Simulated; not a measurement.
# MgCo: one candidate structure

Aim: relax MgCo from this start, zinc blende type (F-43m, No. 216), and see where it ends.

Program: an electronic-structure code. Level of theory: DFT PBE, scalar-relativistic, plane waves, PAW. These are calculated values, not measurements.

## 1. Starting point

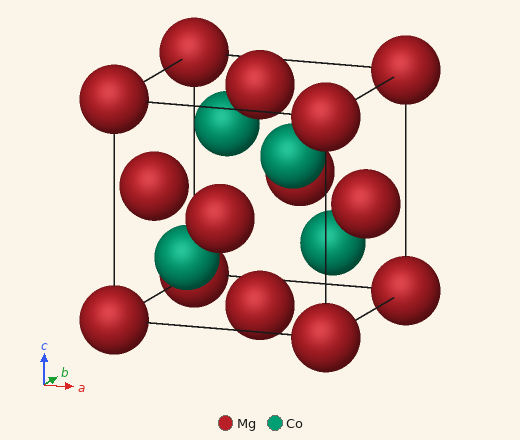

The starting structure, seen slightly off an axis (magnesium red, cobalt teal). Atoms on the faces are drawn again on the opposite ones. The cell drawn here is the conventional one.

Structure file:

```
CELL_PARAMETERS angstrom
0.00000 2.52086 2.52086
2.52086 0.00000 2.52086
2.52086 2.52086 0.00000
ATOMIC_POSITIONS crystal
Mg 0.00000 0.00000 0.00000
Co 0.75000 0.75000 0.75000
```

## 2. Probe: one point at the start

Input file input.yaml:

```yaml
crystal:
  lattice:
    - [0.0, 2.5208610404, 2.5208610404]
    - [2.5208610404, 0.0, 2.5208610404]
    - [2.5208610404, 2.5208610404, 0.0]
  atoms:
    - { symbol: Mg, position: [0.0, 0.0, 0.0] }
    - { symbol: Co, position: [0.75, 0.75, 0.75], spin: 3.0 }
basis:
  ecutwfc: 420
kpoints:
  mp_grid: { grid: [6, 6, 6] }
hamiltonian:
  xc: pbe
scf:
  occupations: { method: gaussian, width: 0.1 }
  lower_state_search: "off"
output:
  forces: true
  stress: true
  eigenvalues: true
  populations: true
magnetization:
  spin_polarized: true
```

Command:

```console
$ dft run input.yaml --threads 1 --pin off --max-ram 2560MiB --backend cpu --events-out ev --progress --plain --runs-dir out
```

Log, shortened:

```text
Warning: RAYON_NUM_THREADS=1 ignored (pool sized by the plan → 1); use --threads N
[...]
Pseudopotentials: kind: paw
Pseudopotential: Mg, paw, valence charge 10, recommended cutoff 420 eV (normal), Mg.paw
Pseudopotential: Co, paw, valence charge 17, recommended cutoff 420 eV (normal), Co.paw
Functional definition: PBE
[...]
Crystal: 2 atoms, lattice volume = 32.039 Å³
Basis set: ecut = 420 eV, 609 PW (Γ), exchange–correlation on 48×48×48 points (8 copies of the dense FFT grid, shifted against one another)
Bands: 19, of which v1, the nominal top of the filled ones, is band 14 counted from 1 (13 counted from 0)
Symmetry: 24 space group operations
Space group: F-43m (ITA 216), of the structure as read, at distance tolerance 3.2e-5 Å
[...]
--- Forces (eV/Å), atoms counted from 1 ---
  atom   1  Mg     0.00000000    -0.00000000     0.00000000
  atom   2  Co     0.00000000    -0.00000000     0.00000000
[...]
--- Stress (GPa, compression-positive) ---
       25.242955       0.000000       0.000000
        0.000000      25.242955      -0.000000
        0.000000      -0.000000      25.242955
  P = ⅓ Tr σ = 25.2430 GPa (252.430 kbar)
--- Band table (eV; the first three rows and the last of 32) ---
  k-point 0 ↑: bands = ["-84.8324", "-65.2878", "-48.2200", "-48.2200", "-48.2200", "-32.0492", "-32.0492", "-32.0492", "2.7029", "7.8904", "7.8904", "7.8904", "8.3856", "8.3856", "18.3218", "18.3218", "18.3218", "21.6346", "21.6346"]
[...]
--- Löwdin populations: 2 sites ---
  site symbol       q [e]    m [muB]
     0     Mg      9.0646    -0.0451
     1     Co     17.4662     1.0389
  spilling = 0.017376 (of n_electrons = 27.000000)
```

Wall time 3.3 s (1 thread of Arm Neoverse V1, shared host); peak memory 0.28 GiB.

Per atom:

```tsv
atom	moment in the atom's sphere (μB)	Löwdin electrons
Mg1	-0.01	9.06
Co2	0.94	17.47
```

The Löwdin counts miss 0.47 of the 27 electrons, which the atomic orbitals do not span, so they are no charges.

The probe gives pressure 25.2 GPa, largest force 0.00 eV/Å, gap on this mesh none (metal). Stress or forces are large, so a loose relaxation on a coarse mesh comes first.

## 3. A loose first relaxation

input.yaml: that of step 2 with these lines changed.

```diff
@@ -7,3 +7,3 @@
     - { symbol: Mg, position: [0.0, 0.0, 0.0] }
-    - { symbol: Co, position: [0.75, 0.75, 0.75], spin: 3.0 }
+    - { symbol: Co, position: [0.75, 0.75, 0.75], spin: 1.04 }
 basis:
@@ -24 +24,6 @@
   spin_polarized: true
+relax:
+  adjacent_minimum: "off"
+  f_tol: 0.04
+  max_steps: 70
+  cell: { stress_tol: 0.4 }
```

Command:

```console
$ dft run input.yaml --threads 1 --pin off --max-ram 2560MiB --backend cpu --events-out ev --progress --plain --runs-dir out
```

Log:

```text
Warning: RAYON_NUM_THREADS=1 ignored (pool sized by the plan → 1); use --threads N
Engine: dft, aarch64-unknown-linux-gnu
[... 4 set-up lines as earlier in the session ...]
  parameter kappa = 0.804
  parameter beta = 0.06672455060314922
  exchange = pbe_x(kappa = kappa, mu = beta*pi^2/3)
  correlation = pbe_c(beta = beta)
Crystal: 2 atoms, lattice volume = 32.039 Å³
Basis set: ecut = 420 eV, 609 PW (Γ), exchange–correlation on 48×48×48 points (8 copies of the dense FFT grid, shifted against one another)
Bands: 19, of which v1, the nominal top of the filled ones, is band 14 counted from 1 (13 counted from 0)
[... 2 set-up lines as earlier in the session ...]
Magnetic group: BNS 216.74 (UNI 1576), of the structure as read, at distance tolerance 3.2e-5 Å
k-points: 16 of 216 (time reversal used)
Non-local potential: Mg, projectors of the file, l = 0: 3, l = 1: 2, l = 2: 1
Non-local potential: Co, projectors of the file, l = 0: 3, l = 1: 2, l = 2: 3, l = 3: 1
PAW form: soft (Blöchl's): semilocal exchange-correlation on the pseudo side does not see the compensation charge
PAW one-centre angular grid: Mg, 110 points (default); XC on 64 Gauss nodes
PAW one-centre angular grid: Co, 590 points (default); XC on 64 Gauss nodes
Initial density: superposition of atomic densities (chi_scale 0.1, normalization cell)
Starting moments: Σ|m| = 1.04 μB on 1 of 2 sites
Initial wavefunctions: pseudopotential atomic-orbital guess
Functional: x = pbe(κ = 0.804, μ = 0.2195149727645171), c = pbe(β = 0.06672455060314922)
SCF iter   1: F=—  HF=-7048.167421 eV  |F-HF|=—  |Δ(HF+E_count)|=         —  Δρ=1.95e-1 (↑9.20e-2 ↓1.95e-1)  dr2=2.09e1  dr2_m=8.37e-1  M=0.267 μB ∫|m|=0.327 μB  β_m=0.30  ethr=3.10e-3  ⟨swp⟩=5.1  Hψ=2657  notcnv=0
preconditioner: auto → none  [insulator: Δε(μ)=0.144 eV  Ē_g=9.152 eV  σ=0.100 eV  W_gap=0.55  n_scr=14 (ndim 8)  ℏωp=21.8 eV  f_vac=0.000  D(μ)=1.20/eV (n_scr^D=14)  ε∞_Penn≈6.7]
SCF iter   2: F=—  HF=-7051.161072 eV  |F-HF|=—  |Δ(HF+E_count)|=    2.99e0  Δρ=2.94e-1 (↑1.92e-1 ↓2.94e-1)  dr2=5.03e1  dr2_m=8.53e-1  M=1.597 μB ∫|m|=1.645 μB  β_m=1.00  ethr=3.10e-3  ⟨swp⟩=3.1  Hψ=1623  notcnv=0  defer=38
preconditioner: auto → Kerker (q_TF=auto, 2.652 Å⁻¹)  [metal: Δε(μ)=0.052 eV  Ē_g=6.879 eV  σ=0.100 eV  W_gap=0.28  n_scr=14 (ndim 8)  ℏωp=21.8 eV  f_vac=0.000  D(μ)=2.50/eV (n_scr^D=26)]
spin=Collinear: Kerker preconditioning applied to the charge; magnetization (m = ρ↑ − ρ↓) channel mixes plain (no charge-response kernel on spin).
SCF iter   3: F=—  HF=-7045.795487 eV  |F-HF|=—  |Δ(HF+E_count)|=    5.37e0  Δρ=4.22e-2 (↑3.32e-2 ↓4.22e-2)  dr2=2.11e-1  dr2_m=3.91e-1  M=0.926 μB ∫|m|=1.085 μB  β_m=0.30  ethr=3.10e-3  ⟨swp⟩=3.1  Hψ=1584  notcnv=0  defer=22
SCF iter   4: F=—  HF=-7045.883252 eV  |F-HF|=—  |Δ(HF+E_count)|=   8.78e-2  Δρ=3.95e-2 (↑1.57e-2 ↓3.95e-2)  dr2=1.34e-1  dr2_m=1.64e-1  M=0.925 μB ∫|m|=1.088 μB  β_m=0.30  ethr=7.83e-4  ⟨swp⟩=2.0  Hψ=1441  notcnv=0  defer=32
SCF iter   5: F=—  HF=-7045.833203 eV  |F-HF|=—  |Δ(HF+E_count)|=   5.00e-2  Δρ=1.75e-2 (↑1.75e-2 ↓1.45e-2)  dr2=4.38e-3  dr2_m=7.48e-2  M=0.927 μB ∫|m|=1.101 μB  β_m=1.00  ethr=4.96e-4  ⟨swp⟩=2.0  Hψ=1259  notcnv=0  defer=32
SCF iter   6: F=—  HF=-7045.870178 eV  |F-HF|=—  |Δ(HF+E_count)|=   3.70e-2  Δρ=3.57e-3 (↑2.34e-3 ↓3.57e-3)  dr2=9.97e-3  dr2_m=1.52e-4  M=0.923 μB ∫|m|=1.104 μB  β_m=1.00  ethr=1.62e-5  ⟨swp⟩=2.0  Hψ=1001  notcnv=0  defer=32
SCF iter   7: F=—  HF=-7045.869629 eV  |F-HF|=—  |Δ(HF+E_count)|=   5.49e-4  Δρ=8.38e-4 (↑3.77e-4 ↓8.38e-4)  dr2=3.26e-4  dr2_m=2.22e-5  M=0.919 μB ∫|m|=1.099 μB  β_m=0.30  ethr=1.62e-5  ⟨swp⟩=2.0  Hψ=736  notcnv=0  defer=32
SCF iter   8: F=—  HF=-7045.870092 eV  |F-HF|=—  |Δ(HF+E_count)|=   4.63e-4  Δρ=7.00e-4 (↑4.61e-4 ↓7.00e-4)  dr2=3.07e-4  dr2_m=1.05e-5  M=0.919 μB ∫|m|=1.099 μB  β_m=0.30  ethr=1.21e-6  ⟨swp⟩=1.0  Hψ=648  notcnv=0  defer=32
SCF iter   9: F=—  HF=-7045.870312 eV  |F-HF|=—  |Δ(HF+E_count)|=   2.20e-4  Δρ=3.43e-4 (↑2.49e-4 ↓3.43e-4)  dr2=2.63e-5  dr2_m=1.29e-5  M=0.920 μB ∫|m|=1.102 μB  β_m=1.00  ethr=1.14e-6  ⟨swp⟩=2.2  Hψ=829  notcnv=0  defer=32
SCF iter  10: F=—  HF=-7045.870435 eV  |F-HF|=—  |Δ(HF+E_count)|=   1.23e-4  Δρ=3.20e-4 (↑9.42e-5 ↓3.20e-4)  dr2=2.66e-5  dr2_m=4.93e-6  M=0.920 μB ∫|m|=1.103 μB  β_m=1.00  ethr=9.75e-8  ⟨swp⟩=2.2  Hψ=965  notcnv=0  defer=32
SCF iter  11: F=—  HF=-7045.870520 eV  |F-HF|=—  |Δ(HF+E_count)|=   8.47e-5  Δρ=2.86e-4 (↑1.08e-4 ↓2.86e-4)  dr2=2.42e-5  dr2_m=2.77e-6  M=0.920 μB ∫|m|=1.104 μB  β_m=0.30  ethr=9.75e-8  ⟨swp⟩=1.2  Hψ=583  notcnv=0  defer=32
Mixer restart at iter 11: flushing history
spin-set hold released at iteration 11 (settled: charge residual and site-moment steps within their bounds): the magnetisation degrees of freedom join the quasi-Newton model from the next iteration; the mixer history was flushed
SCF iter  12: F=—  HF=-7045.870581 eV  |F-HF|=—  |Δ(HF+E_count)|=   6.06e-5  Δρ=2.48e-4 (↑4.19e-5 ↓2.48e-4)  dr2=5.60e-6  dr2_m=4.42e-6  M=0.921 μB ∫|m|=1.104 μB  β_m=0.65  ethr=8.95e-8  ⟨swp⟩=1.9  Hψ=623  notcnv=0  defer=32
SCF iter  13: F=—  HF=-7045.870682 eV  |F-HF|=—  |Δ(HF+E_count)|=   1.02e-4  Δρ=5.56e-4 (↑2.38e-4 ↓5.56e-4)  dr2=1.14e-4  dr2_m=1.01e-5  M=0.921 μB ∫|m|=1.107 μB  β_m=0.65  ethr=2.08e-8  ⟨swp⟩=2.1  Hψ=1027  notcnv=0  defer=32
SCF iter  14: F=—  HF=-7045.870686 eV  |F-HF|=—  |Δ(HF+E_count)|=   4.18e-6  Δρ=2.64e-4 (↑2.43e-4 ↓2.64e-4)  dr2=3.50e-5  dr2_m=3.67e-6  M=0.921 μB ∫|m|=1.106 μB  β_m=0.82  ethr=2.08e-8  ⟨swp⟩=2.2  Hψ=1031  notcnv=0  defer=32
SCF iter  15: F=—  HF=-7045.870694 eV  |F-HF|=—  |Δ(HF+E_count)|=   7.35e-6  Δρ=8.12e-5 (↑4.78e-5 ↓8.12e-5)  dr2=1.49e-6  dr2_m=4.49e-7  M=0.921 μB ∫|m|=1.107 μB  β_m=0.88  ethr=2.08e-8  ⟨swp⟩=2.0  Hψ=1014  notcnv=0  defer=32
SCF iter  16: F=—  HF=-7045.870695 eV  |F-HF|=—  |Δ(HF+E_count)|=   1.40e-6  Δρ=4.59e-5 (↑3.79e-5 ↓4.59e-5)  dr2=1.44e-6  dr2_m=2.89e-8  M=0.921 μB ∫|m|=1.107 μB  β_m=0.94  ethr=5.53e-9  ⟨swp⟩=2.0  Hψ=1016  notcnv=0  defer=32
SCF iter  17: F=—  HF=-7045.870695 eV  |F-HF|=—  |Δ(HF+E_count)|=   7.05e-8  Δρ=1.45e-5 (↑1.16e-5 ↓1.45e-5)  dr2=1.14e-7  dr2_m=6.22e-9  M=0.921 μB ∫|m|=1.107 μB  β_m=0.87  ethr=5.34e-9  ⟨swp⟩=1.2  Hψ=591  notcnv=0  defer=32
SCF iter  18: F=-7045.870695 eV  HF=-7045.870695 eV  |F-HF|=2.64e-9  |Δ(HF+E_count)|=  7.15e-10  Δρ=4.83e-6 (↑1.46e-6 ↓4.83e-6)  dr2=6.36e-9  dr2_m=1.34e-9  M=0.921 μB ∫|m|=1.107 μB  ethr=3.70e-10  ⟨swp⟩=8.9  Hψ=2397  notcnv=0
SCF 1 converged in 18 iterations: F = -7045.870695 eV  dr2 = 6.36e-9
relax step   1: F+E_penalty+E_count = -7045.87069495 eV  Δ(F+E_penalty+E_count) = +0.000e0 eV  max|allowed force component| = 3.701e-17 eV/Å  Δτ_max = 0.0000 Å  P = +25.243 GPa  Ω = 32.039 Å³  (18 SCF iters, dr2 threshold 1.00e-7 eV, accepted)
[... from here on, the SCF cycles and remarks between the steps are left out ...]
relax step   2: F+E_penalty+E_count = -7046.34938266 eV  Δ(F+E_penalty+E_count) = -4.787e-1 eV  max|allowed force component| = 2.313e-17 eV/Å  Δτ_max = 0.0000 Å  P = +13.945 GPa  Ω = 36.063 Å³  energy of the carried Pulay correction = -1.184e-3 eV  (12 SCF iters, dr2 threshold 2.00e-7 eV, accepted)
relax step   3: F+E_penalty+E_count = -7046.69663313 eV  Δ(F+E_penalty+E_count) = -3.473e-1 eV  max|allowed force component| = 2.747e-17 eV/Å  Δτ_max = 0.0000 Å  P = +6.633 GPa  Ω = 41.375 Å³  energy of the carried Pulay correction = -2.549e-3 eV  (17 SCF iters, dr2 threshold 2.00e-7 eV, accepted)
relax step   4: F+E_penalty+E_count = -7046.75601582 eV  Δ(F+E_penalty+E_count) = -5.938e-2 eV  max|allowed force component| = 7.517e-18 eV/Å  Δτ_max = 0.0000 Å  P = -3.418 GPa  Ω = 47.184 Å³  energy of the carried Pulay correction = -3.836e-3 eV  (10 SCF iters, dr2 threshold 2.00e-7 eV, accepted)
relax step   5: F+E_penalty+E_count = -7046.77663070 eV  Δ(F+E_penalty+E_count) = -2.061e-2 eV  max|allowed force component| = 1.330e-17 eV/Å  Δτ_max = 0.0000 Å  P = +0.390 GPa  Ω = 45.034 Å³  energy of the carried Pulay correction = -3.382e-3 eV  (10 SCF iters, dr2 threshold 2.00e-7 eV, accepted)
relax step   6: F+E_penalty+E_count = -7046.87091241 eV  Δ(F+E_penalty+E_count) = -9.428e-2 eV  max|allowed force component| = 9.541e-18 eV/Å  Δτ_max = 0.0000 Å  P = +4.473 GPa  Ω = 45.034 Å³  stress off target by 4.47e0 GPa  SCF on the basis re-selected at this cell (its energy is not comparable with the rows above)  (9 SCF iters)
relax step   7: F+E_penalty+E_count = -7046.92217068 eV  Δ(F+E_penalty+E_count) = -5.126e-2 eV  max|allowed force component| = 1.417e-17 eV/Å  Δτ_max = 0.0000 Å  P = +2.520 GPa  Ω = 47.451 Å³  energy of the carried Pulay correction = -9.755e-4 eV  (9 SCF iters, dr2 threshold 2.00e-7 eV, accepted)
relax step   8: F+E_penalty+E_count = -7046.94844521 eV  Δ(F+E_penalty+E_count) = -2.627e-2 eV  max|allowed force component| = 8.529e-18 eV/Å  Δτ_max = 0.0000 Å  P = +0.138 GPa  Ω = 50.979 Å³  energy of the carried Pulay correction = -3.204e-3 eV  (10 SCF iters, dr2 threshold 2.00e-7 eV, accepted)
relax step   9: F+E_penalty+E_count = -7046.95203584 eV  Δ(F+E_penalty+E_count) = -3.591e-3 eV  max|allowed force component| = 1.619e-17 eV/Å  Δτ_max = 0.0000 Å  P = +0.254 GPa  Ω = 50.979 Å³  stress off target by 2.54e-1 GPa  SCF on the basis re-selected at this cell (its energy is not comparable with the rows above)  (10 SCF iters)
basis re-selected at this cell: Δ(F+E_penalty+E_count) = -3.591e-3 eV, ΔP = +0.116 GPa vs the last step (what re-selecting the basis moved, of the pressure what is left beyond the Pulay correction that the steps carried, after the strain that the cell walked since its last selection, with what the two solves' SCF thresholds leave and, on support functions, any second-order correction that the steps lacked; it is no measure of the basis error at this ecutwfc). The dense FFT grid was sized anew with the basis: this SCF ran on 30×30×30 points, the steps before it on 27×27×27, so part of this shift can come from that change (see relax.cell in the input reference). This SCF's stress stands 2.54e-1 GPa from its target on what of the cell is left free (relax.cell.stress_tol is 4.00e-1 GPa) and its largest allowed force component is 1.62e-17 eV/Å (relax.f_tol is 4.00e-2 eV/Å): within both
SCF converged after 10 iterations
Magnetization: 1.6199 μB (14.3100 up, 12.6900 down)
Absolute magnetization: 1.8683 μB (∫|ρ↑−ρ↓|, with the PAW one-centre terms)
Spin contamination: 0.0810 ħ² per cell (⟨S²⟩ above its minimum at these occupations)
Per-site moments (μB) at R_I (Å): [(-0.033339565970356554, 1.0513368543441093), (1.6758775111282909, 1.0513368543441093)]
Free energy (F): -7046.952036 eV
Harris-Foulkes:  -7046.952036 eV  (|F-HF|=1.82e-11)
Internal energy: -7046.940755 eV  (E = F + TS)
E sigma→0 (E₀):  -7046.946396 eV
Entropy (-TS):   -0.011281 eV (-5.640 meV/atom)
Fermi energy:    4.992446 eV
--- Per-component energies (eV) ---
  E_band       = -823.594000
  E_kinetic    = 526.966346
  E_local      = -6098.121663  (includes V_loc(G=0)·N_el)
  E_nonlocal   = 561.942062
  E_hartree    = 2477.299145
  E_xc         = -183.226761
  E_vxc        = -236.050841  (∫ρ·V_xc dr)
  E_paw        = -1816.652631  (= ΣΔE_a)
  E_vpaw       = -532.928654  (= ΣTr[D̂ρ^β])
  E_aug_tail   = 0.000097  (compensation charges beyond the density's cutoff)
  E_ewald      = -2515.147350
  E_smearing   = -0.011281  (= −TS)
  E_closure    = 0.000000  (closes the sum)
  Σ components = -7046.952036   (vs F -7046.952036, Δ=0.00e0)
--- Forces (eV/Å), atoms counted from 1 ---
  atom   1  Mg    -0.00000000     0.00000000     0.00000000
  atom   2  Co    -0.00000000    -0.00000000    -0.00000000
  max |Σ_I F_I| component: 2.49e-17 eV/Å
--- Stress (GPa, compression-positive) ---
        0.253844       0.000000       0.000000
        0.000000       0.253844      -0.000000
        0.000000      -0.000000       0.253844
  P = ⅓ Tr σ = 0.2538 GPa (2.538 kbar)
--- Band table (eV; the first three rows and the last of 32) ---
  k-point 0 ↑: bands = ["-90.4020", "-70.4045", "-53.7272", "-53.7272", "-53.7272", "-37.1608", "-37.1608", "-37.1608", "-0.5141", "2.7198", "2.7198", "3.1811", "3.1811", "3.1811", "11.1118", "11.1118", "11.1118", "13.0688", "13.0688"]
  k-point 1 ↑: bands = ["-90.4020", "-70.4045", "-53.7273", "-53.7273", "-53.7273", "-37.1610", "-37.1608", "-37.1608", "-0.1586", "2.7091", "2.7091", "3.1517", "3.2206", "3.2206", "8.6675", "10.6355", "10.6355", "13.1987", "13.6189"]
  k-point 2 ↑: bands = ["-90.4021", "-70.4045", "-53.7275", "-53.7273", "-53.7273", "-37.1616", "-37.1608", "-37.1608", "0.8450", "2.6793", "2.6793", "3.1222", "3.3142", "3.3142", "5.7109", "10.0698", "10.0698", "12.9606", "13.1016"]
  k-point 15 ↓: bands = ["-88.4815", "-70.4200", "-51.8442", "-51.8441", "-51.8441", "-37.1797", "-37.1792", "-37.1790", "3.3002", "3.6739", "4.1789", "4.4614", "4.7613", "5.2257", "5.3979", "6.5355", "7.0840", "12.0267", "12.8342"]
--- Relaxed structure (7 steps of the walk, 7 accepted, 2 SCFs on fresh bases) ---
  F+E_penalty+E_count = -7046.95203584 eV   max|allowed force component| = 1.619e-17 eV/Å   (the final SCF, on the basis selected at the relaxed cell)
  cell:  # Å, volume = 50.9791 Å³
    - [-1.3248508092011333e-33, 2.94297995570689, 2.94297995570689]
    - [2.94297995570689, 4.528485941990321e-33, 2.94297995570689]
    - [2.94297995570689, 2.94297995570689, 1.3693545558909727e-33]
  atoms:
    - { symbol: Mg, position: [-1.187776383715074e-34, -4.753095110042398e-34, 3.0022689497923727e-34] }
    - { symbol: Co, position: [0.7500000000000001, 0.7500000000000001, 0.7500000000000001] }
--- Löwdin populations: 2 sites ---
  site symbol       q [e]    m [muB]
     0     Mg      9.1824    -0.0123
     1     Co     17.3326     1.7345
  spilling = 0.017964 (of n_electrons = 27.000000)
```

It took 29 s on 1 thread of Arm Neoverse V1, shared host; peak memory 0.32 GiB.

Step by step:

| step | E - E(step 1) (eV/cell) | largest force component (eV/Å) | pressure (GPa) | volume (Å³) |
| --- | --- | --- | --- | --- |
| 1 | 0.0000 | 0.0000 | 25.24 | 32.04 |
| 2 | -0.4787 | 0.0000 | 13.95 | 36.06 |
| 3 | -0.8259 | 0.0000 | 6.63 | 41.37 |
| 4 | -0.8853 | 0.0000 | -3.42 | 47.18 |
| 5 | -0.9059 | 0.0000 | 0.39 | 45.03 |
| 6 | -1.0002 | 0.0000 | 4.47 | 45.03 |
| 7 | -1.0515 | 0.0000 | 2.52 | 47.45 |
| 8 | -1.0778 | 0.0000 | 0.14 | 50.98 |
| 9 | -1.0813 | 0.0000 | 0.25 | 50.98 |

Step 1 is the start. Steps 6, 9 each repeat the geometry before them on a plane-wave basis chosen anew, so the energy can jump there without any move.

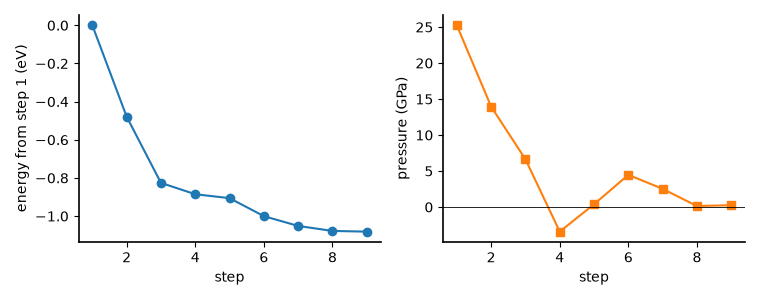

Energy and pressure along the relaxation.

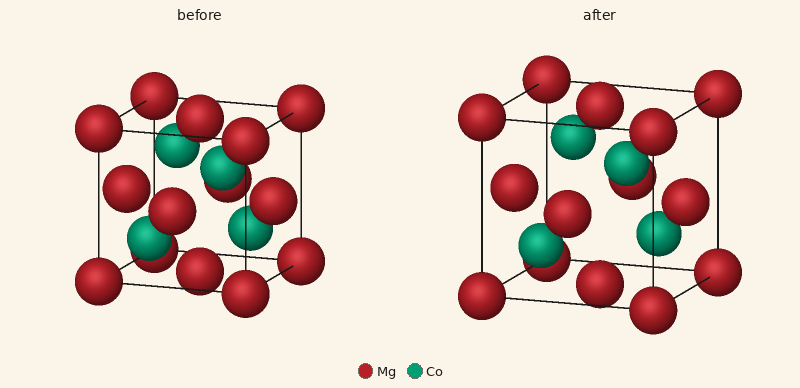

The structure before (left) and after (right) the relaxation, drawn at the same scale.

Lengths and angles in the start's conventional setting:

|  | before | after | change |
| --- | --- | --- | --- |
| a (Å) | 5.042 | 5.886 | +16.7 % |
| b (Å) | 5.042 | 5.886 | +16.7 % |
| c (Å) | 5.042 | 5.886 | +16.7 % |
| volume (Å³/atom) | 16.02 | 25.49 | +59.1 % |
| shortest distance (Å) | 2.183 | 2.549 | +16.7 % |
| space group (0.01 Å) | F-43m | F-43m | same |

The run keeps the 24 symmetry operations of the start, so it could not have lowered the symmetry.

Per atom:

```tsv
atom	moment in the atom's sphere (μB)	Löwdin electrons
Mg1	-0.03	9.18
Co2	1.68	17.33
```

The Löwdin counts miss 0.49 of the 27 electrons, which the atomic orbitals do not span, so they are no charges.

[end of part 1 of 3]
